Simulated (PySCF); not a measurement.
```yaml
atoms:
  - { symbol: C, position_ang: [5.4779, 0.0114, 0.1512] }
  - { symbol: C, position_ang: [4.2704, -0.0592, 0.0585] }
  - { symbol: C, position_ang: [2.8524, -0.1291, -0.0411] }
  - { symbol: C, position_ang: [1.9321, 0.6641, 0.6159] }
  - { symbol: N, position_ang: [0.6896, 0.2289, 0.2173] }
  - { symbol: Si, position_ang: [-0.9005, 0.9084, 0.6762] }
  - { symbol: C, position_ang: [-2.1908, -0.3905, 0.4113] }
  - { symbol: C, position_ang: [-3.6069, 0.0210, 0.0742] }
  - { symbol: C, position_ang: [-2.7630, -0.6182, -0.9722] }
  - { symbol: C, position_ang: [0.9275, -0.8022, -0.6620] }
  - { symbol: N, position_ang: [2.1959, -1.0429, -0.8362] }
  - { symbol: H, position_ang: [6.5470, 0.0754, 0.2271] }
  - { symbol: H, position_ang: [2.0718, 1.4771, 1.3245] }
  - { symbol: H, position_ang: [-1.2028, 2.0878, -0.1882] }
  - { symbol: H, position_ang: [-0.7569, 1.3417, 2.0942] }
  - { symbol: H, position_ang: [-2.0950, -1.2849, 1.0374] }
  - { symbol: H, position_ang: [-4.4156, -0.5631, 0.5206] }
  - { symbol: H, position_ang: [-3.8346, 1.0873, -0.0238] }
  - { symbol: H, position_ang: [-2.4008, 0.0037, -1.7972] }
  - { symbol: H, position_ang: [-2.9815, -1.6502, -1.2596] }
  - { symbol: H, position_ang: [0.1108, -1.3445, -1.1392] }
```

Geometry: PBE0-D3(BJ)/def2-SVP.

The calculation used PBE0/pcSseg-1, SCF density, gas phase, non-relativistic in PySCF 2.14.0.

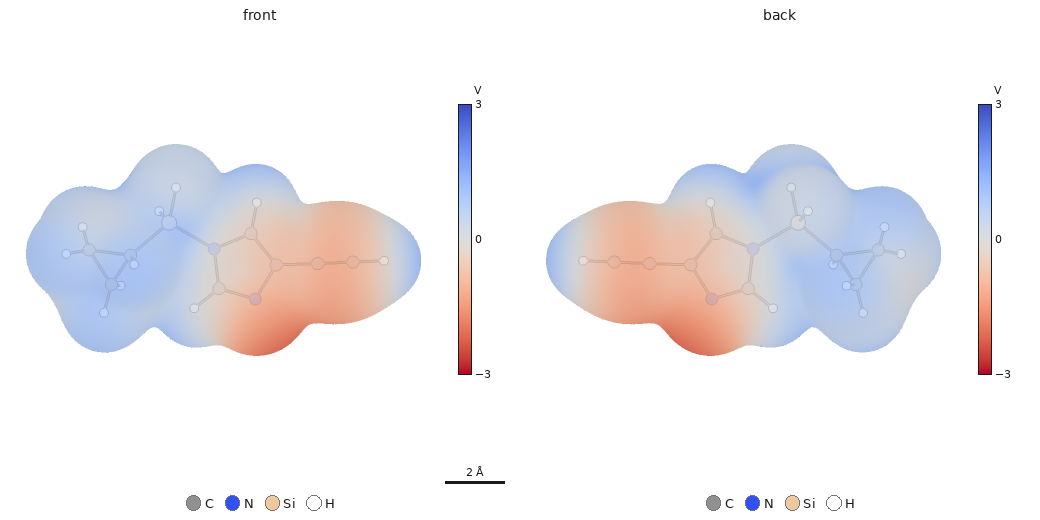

C$_{8}$H$_{10}$N$_{2}$Si. The molecular electrostatic potential painted on the density surface at 0.001 e/bohr³, seen from the front and from behind; red is negative and blue positive.

Q: Where is the surface potential most negative and most positive?

A: The most negative region (about −2.0 V) lies over N11, the most positive (about +1.1 V) over Si6. N11 is a likely acceptor of a hydrogen bond.

Q: What dipole moment does the calculation give?

A: Its dipole moment is 5.01 D.

Run time: the PBE0/pcSseg-1 NMR shielding run behind this (21 atoms in its input) took 2.1 min on one thread of Arm Neoverse N1, with a peak memory of 1.3 GiB. The host was shared, so the time is rough.
